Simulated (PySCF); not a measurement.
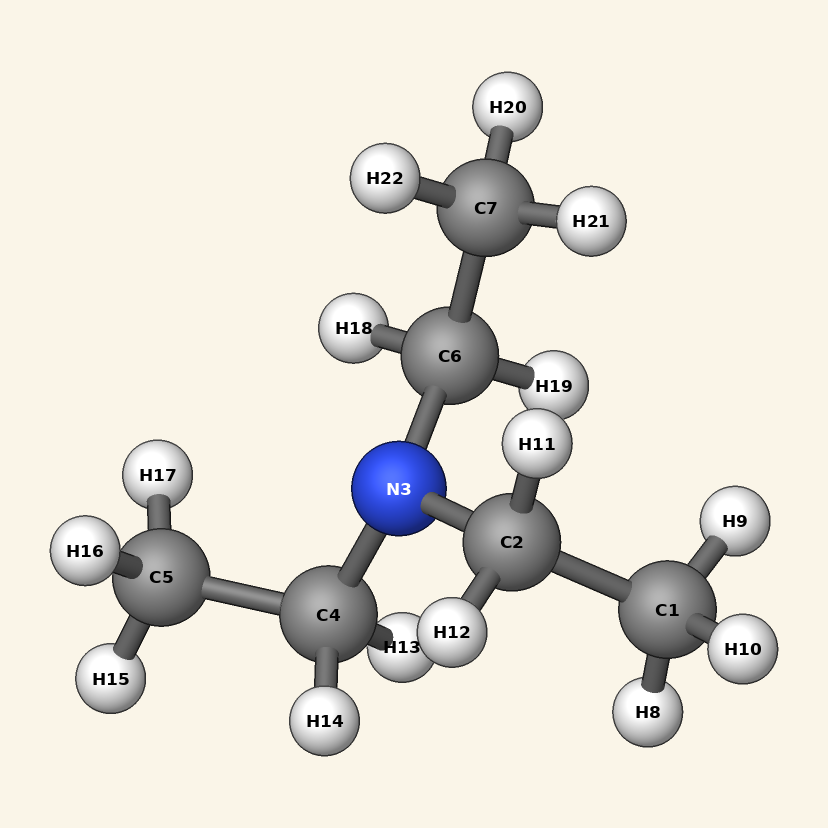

The geometry was computed by an optimisation with PBE0-D3(BJ)/def2-SVP. No frequency run is at hand to confirm it as a minimum. Method: GIAO PBE/pcSseg-1 NMR shielding, non-relativistic, gas phase (PySCF 2.14.0). Principal shieldings σ11 ≤ σ22 ≤ σ33, span Ω = σ33 − σ11, skew κ = 3(σiso − σ22)/Ω.

Give the shielding tensors of the N atoms.

```
atom    σ11    σ22    σ33   σiso     Ω     κ
  N3  162.7  188.0  240.4  197.0  77.7  0.35
```

Shieldings and span in ppm.

Cost: the PBE/pcSseg-1 NMR shielding run behind this (22 atoms in its input) took 37 s of wall time on one thread (processor not recorded).
